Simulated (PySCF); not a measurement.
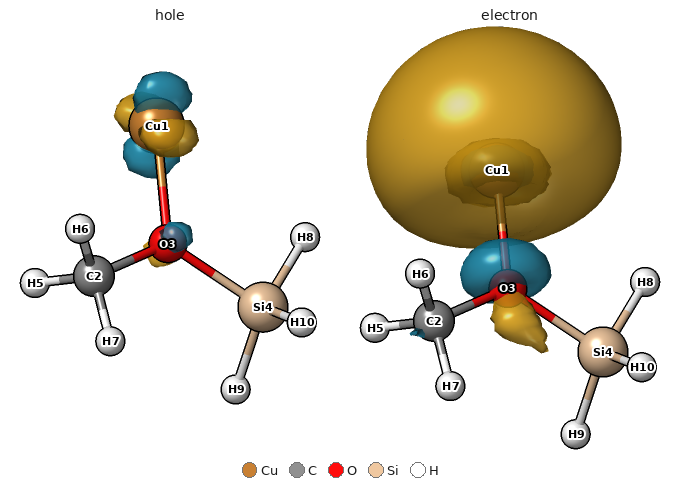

Figure. CH6CuOSi, charge +1, SMILES `[Cu+].CO[SiH3]`. Leading natural transition orbital pair of S₁ (TDA singlet states); the surfaces enclose about 70 % of each orbital's density.

Method: PBE/def2-SVP; geometry: GFN2-xTB; program: PySCF. This is a single-reference result, which may miss multireference character in this system. The pair's geometry is semi-empirical, so its contact may be too short or too long. GFN2-xTB bond lengths at metals and heavier atoms can be off by up to 0.1 Å and shapes distorted, which carries into these values. Without diffuse functions Rydberg states are missing, so the states' numbers hold for this basis only.

Coordinates in Å:

```
Cu1     -1.3930    0.2273   -0.0004
C2       0.6998   -1.7855   -0.0017
O3       0.4540   -0.3725    0.0061
Si4      1.7457    0.7556   -0.0007
H5       0.2988   -2.2173   -0.9182
H6       0.2190   -2.2404    0.8636
H7       1.7689   -1.9783    0.0438
H8       0.8192    1.8980    0.0094
H9       2.5026    0.5364   -1.2279
H10      2.5185    0.5245    1.2142
```

Give its energy, strength and character.

2.35 eV (528 nm), f = 0.002, metal-centred; the leading pair carries 100 %; hole on Cu1 (82 %) and O3 (11 %), electron on Cu1 (86 %) and O3 (6 %); their centroids lie 0.7 Å apart. In canonical orbitals it is mainly HOMO−1 → LUMO (100 %). The HOMO–LUMO gap is 2.15 eV.

The PySCF run took 92 s on 1 thread of Arm Neoverse V1, on a shared host, peak memory 0.57 GiB.
